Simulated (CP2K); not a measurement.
**A workflow on SnSi2H8O (SMILES [SiH3][SiH2][O][SnH3])**

Wanted: a geometry optimisation (singlet SnSi2H8O, GFN2-xTB), then energy and gradient (doublet SnSi2H8O−, GFN2-xTB), then a geometry optimisation (doublet SnSi2H8O−, GFN2-xTB), then energy and gradient (singlet SnSi2H8O, GFN2-xTB) of H8OSi2Sn. 

Program for the calculation: CP2K 2026.2.

**1. The structure to begin with**

SnSi2H8O has 12 atoms, charge 0, and is taken as a singlet. SMILES: `[SiH3][SiH2][O][SnH3]`. Geometry: a rough force-field guess. This is one conformer, not always the lowest. The run starts from this shape.

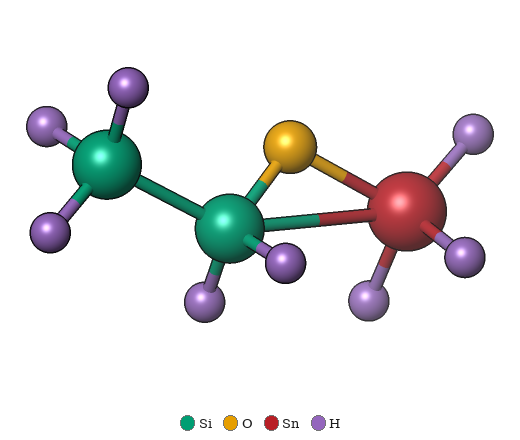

The structure, seen from a chosen angle (silicon teal, oxygen amber, tin red, hydrogen purple).

**2. A structure relaxation at GFN2-xTB (run 1)**

Contents of molecule.xyz:

```xyz
12

Si    -2.318900     0.629900     0.635200
Si    -0.490200    -0.285700    -0.104000
O      0.815200     0.721200     0.287500
Sn     2.512400    -0.227300    -0.397500
H     -2.521300     1.982700    -0.033200
H     -2.297300     0.858200     2.081200
H     -3.487600    -0.176400     0.284100
H     -0.530700    -0.429600    -1.569700
H     -0.338500    -1.580700     0.583400
H      3.880300     0.694100    -0.016400
H      2.546700    -1.807900     0.392800
H      2.306800    -0.433900    -2.109400
```

Contents of gas.inp:

```
&FORCE_EVAL
    METHOD QS
    &DFT
        CHARGE 0
        MULTIPLICITY 1
        &QS
            METHOD XTB
            EPS_DEFAULT 1.0E-10
            &XTB
                GFN_TYPE TBLITE
                &TBLITE
                    METHOD GFN2
                &END TBLITE
                CHECK_ATOMIC_CHARGES F
            &END XTB
        &END QS
        &POISSON
            PERIODIC NONE
            POISSON_SOLVER ANALYTIC
        &END POISSON
        &SCF
            SCF_GUESS ATOMIC
            EPS_SCF 1.0E-06
            MAX_SCF 150
            ADDED_MOS 2
            &DIAGONALIZATION
                ALGORITHM STANDARD
            &END DIAGONALIZATION
            &MIXING
                METHOD DIRECT_P_MIXING
                ALPHA 0.4
            &END MIXING
            &SMEAR ON
                METHOD FERMI_DIRAC
                ELECTRONIC_TEMPERATURE [K] 300
            &END SMEAR
        &END SCF
        &PRINT
            &MOMENTS
                PERIODIC F
                REFERENCE COM
                MAX_MOMENT 1
            &END MOMENTS
            &MULLIKEN OFF
            &END MULLIKEN
            &HIRSHFELD OFF
            &END HIRSHFELD
        &END PRINT
    &END DFT
    &SUBSYS
        &CELL
            ABC [angstrom] 19.4 15.8 16.2
            PERIODIC NONE
        &END CELL
        &TOPOLOGY
            COORD_FILE_NAME molecule.xyz
            COORD_FILE_FORMAT XYZ
            &CENTER_COORDINATES
            &END CENTER_COORDINATES
        &END TOPOLOGY
    &END SUBSYS
&END FORCE_EVAL

&MOTION
    &GEO_OPT
        OPTIMIZER BFGS
        MAX_ITER 100
        MAX_FORCE 4.5E-04
        RMS_FORCE 3.0E-04
    &END GEO_OPT
    &PRINT
        &TRAJECTORY
            &EACH
                GEO_OPT 1
            &END EACH
        &END TRAJECTORY
        &FORCES ON
            &EACH
                GEO_OPT 1
            &END EACH
        &END FORCES
        &RESTART OFF
        &END RESTART
        &RESTART_HISTORY OFF
        &END RESTART_HISTORY
    &END PRINT
&END MOTION

&GLOBAL
    PROJECT_NAME gas
    RUN_TYPE GEO_OPT
    PRINT_LEVEL LOW
&END GLOBAL
```

The run is started by

```bash
$ OMP_NUM_THREADS=1 cp2k.psmp -i gas.inp > gas.out 2>&1
```

The program printed:

```text
CP2K| version string:                                       CP2K version 2026.2
[...]
 GLOBAL| Method name                                                        CP2K
[...]
 GLOBAL| Run type                                                        GEO_OPT
[...]
                             - Atoms:                                         12
[...]
                             - Spherical basis functions:                     39
[...]
 Number of electrons:                                                         26
[...]
  *** SCF run converged in    21 steps ***
[...]
 ENERGY| Total FORCE_EVAL ( QS ) energy [hartree]            -13.698866623577103
[...]
 OPT| Step number                                                              0
[...]
 OPT| Total energy [hartree]                                      -13.6988666236
[...]
 OPT| Step number                                                             23
[...]
 OPT| Total energy [hartree]                                      -13.7236472701
[...]
 OPT| Step number                                                             24
[...]
 OPT| Total energy [hartree]                                      -13.7236480166
[...]
 ***                    GEOMETRY OPTIMIZATION COMPLETED                      ***
[...]
  *** SCF run converged in     1 steps ***
[...]
  Fermi energy:                                                -0.23674948605710
[...]
 TB_DIPOLE| Moment [Debye]          2.32708311      -0.27220828      -0.40379741
 TB_DIPOLE| Derivative [a.u.]       0.00000000       0.00000000       0.00000000
 ENERGY| Total FORCE_EVAL ( QS ) energy [hartree]            -13.723648016595265
[...]
```

It took 1.9 s on 1 thread of Arm Neoverse N1, shared host; peak memory 0.14 GiB.

The path in brief:

```
step  energy from the first frame kept (eV)  largest force (eV/Å)
   1                                 0.0000                1.3635
   2                                -0.1004                0.4999
   3                                -0.1422                0.2712
   4                                -0.1732                0.5078
   5                                -0.1895                0.4797
   6                                -0.2202                0.1932
   7                                -0.2409                0.2492
   8                                -0.2665                0.4174
   9                                -0.2888                0.4567
  10                                -0.3090                0.3395
  11                                -0.3236                0.1444
  12                                -0.3331                0.1522
  13                                -0.3404                0.2602
  14                                -0.3466                0.2623
  15                                -0.3523                0.1575
  16                                -0.3582                0.1559
  17                                -0.3640                0.1432
  18                                -0.3703                0.1420
  19                                -0.3722                0.0599
  20                                -0.3729                0.0291
  21                                -0.3732                0.0345
  22                                -0.3733                0.0195
  23                                -0.3733                0.0091
  24                                -0.3733                0.0082
  25                                -0.3733                0.0082
```

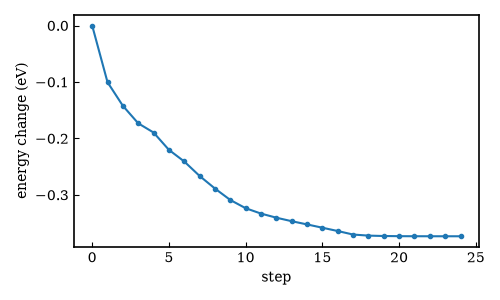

Energy along the run.

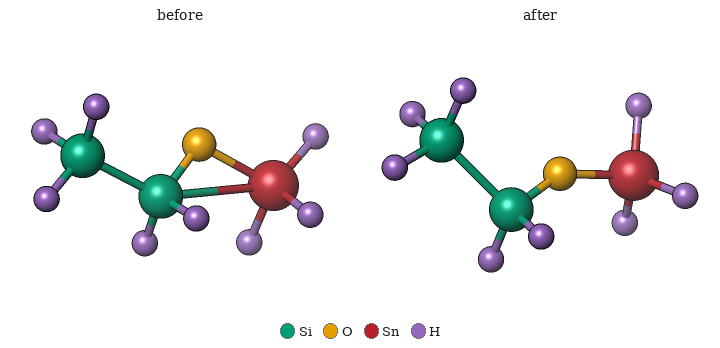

Before and after, at one scale.

After the run. Bond lengths: Si1–Si2 2.292 Å, Si2–O3 1.623 Å, O3–Sn4 1.937 Å, Si1–H5 1.467 Å, Si1–H6 1.467 Å, Si1–H7 1.467 Å, Si2–H8 1.470 Å, Si2–H9 1.470 Å, Sn4–H10 1.657 Å, Sn4–H11 1.666 Å, Sn4–H12 1.666 Å. Some angles: Si1–Si2–O3 104.1°, Si2–O3–Sn4 148.0°, Si1–Si2–H8 115.8°, Si1–Si2–H9 115.7°, O3–Si2–H8 108.0°, O3–Si2–H9 108.0°, Si2–Si1–H5 114.7°, Si2–Si1–H6 114.7°, Si2–Si1–H7 109.3°, O3–Sn4–H10 101.0°.

**3. The doublet anion: energy and gradient at GFN2-xTB (run 2)**

Contents of molecule.xyz:

```xyz
12

Si     7.316828     8.634572     8.797456
Si     8.739600     7.122431     7.826690
O     10.210537     7.775858     8.031426
Sn    12.121726     7.638719     7.749106
H      7.323409     9.966408     8.181504
H      7.547592     8.863565    10.228390
H      5.937691     8.146050     8.685024
H      8.542559     6.891547     6.388708
H      8.751795     5.781107     8.427107
H     12.647705     9.039743     8.461063
H     12.621827     6.252076     8.526010
H     12.359396     7.583747     6.100739
```

Contents of mol.inp:

```
&force_eval
 method Quickstep
 &dft
  charge -1
  multiplicity 2
  unrestricted_kohn_sham T
  &qs
   method XTB
   eps_default 1.0E-10
   &xtb
    gfn_type TBLITE
    &tblite
     method GFN2
    &end tblite
    check_atomic_charges F
   &end xtb
  &end qs
  &poisson
   periodic NONE
   poisson_solver ANALYTIC
  &end poisson
  &scf
   scf_guess ATOMIC
   eps_scf 1.0E-06
   max_scf 150
   added_mos 4
   &diagonalization
    algorithm STANDARD
   &end diagonalization
   &mixing
    method DIRECT_P_MIXING
    alpha 0.4
   &end mixing
   &smear ON
    method FERMI_DIRAC
    electronic_temperature [K] 300
   &end smear
  &end scf
  &print
   &moments
    periodic F
    reference COM
    max_moment 1
   &end moments
   &mo ON
    energies T
    occupation_numbers T
    ndigits 6
    &each
     qs_scf 0
    &end each
    add_last NUMERIC
   &end mo
   &hirshfeld OFF
   &end hirshfeld
  &end print
 &end dft
 &subsys
  &cell
   abc 18.7 16.2 16.1
   periodic NONE
  &end cell
  &topology
   coord_file_name molecule.xyz
   coord_file_format XYZ
   &center_coordinates
   &end center_coordinates
  &end topology
 &end subsys
 &print
  &forces ON
  &end forces
 &end print
&end force_eval
&global
 project_name mol
 run_type ENERGY_FORCE
 print_level MEDIUM
&end global
```

The run is started by

```bash
$ OMP_NUM_THREADS=1 cp2k.psmp mol.inp > mol.out
```

The program printed:

```text
CP2K| version string:                                       CP2K version 2026.2
[...]
 GLOBAL| Method name                                                        CP2K
[...]
 GLOBAL| Run type                                                   ENERGY_FORCE
[...]
                             - Atoms:                                         12
[...]
                             - Spherical basis functions:                     39
[...]
 Number of electrons:                                                         14
[...]
  *** SCF run converged in    20 steps ***
[...]
 ENERGY| Total FORCE_EVAL ( QS ) energy [hartree]            -13.843063254940260
 FORCES| Atomic forces [hartree/bohr]
 FORCES|   Atom     x               y               z               |f|
 FORCES|      1  2.27668756E-02 -1.54267389E-02 -1.12394341E-02   2.97092540E-02
 FORCES|      2 -1.31665363E-02  1.55753150E-02  9.97023663E-03   2.27014038E-02
 FORCES|      3 -3.89619432E-02 -5.02013931E-05  4.22230241E-03   3.91900929E-02
 FORCES|      4 -1.01628849E-02 -4.71052816E-04  8.02721271E-04   1.02054143E-02
 FORCES|      5 -4.86926473E-03  2.79119579E-03 -1.83423359E-03   5.90465289E-03
 FORCES|      6 -4.34670213E-03 -3.85701011E-04  4.39522950E-03   6.19359565E-03
 FORCES|      7 -1.14324729E-02  3.12789390E-03  3.10388859E-03   1.22523174E-02
 FORCES|      8 -9.91622442E-04 -4.37731020E-04 -3.04760715E-03   3.23463025E-03
 FORCES|      9 -6.51601661E-04 -2.82351813E-03  1.36840700E-03   3.20458688E-03
 FORCES|     10  2.32398329E-02  4.74857198E-02  2.35193002E-02   5.78631222E-02
 FORCES|     11  2.36662033E-02 -4.70517217E-02  2.50449954E-02   5.83198550E-02
 FORCES|     12  1.49101165E-02 -2.33345957E-03 -5.63058062E-02   5.82932279E-02
 FORCES| Sum     4.51028104E-17  1.69569220E-16 -8.32667268E-17
[...]
```

Run time: 0.52 s. Hardware: 1 thread of Arm Neoverse N1, shared host; peak memory 0.14 GiB.

[end of part 1 of 2]
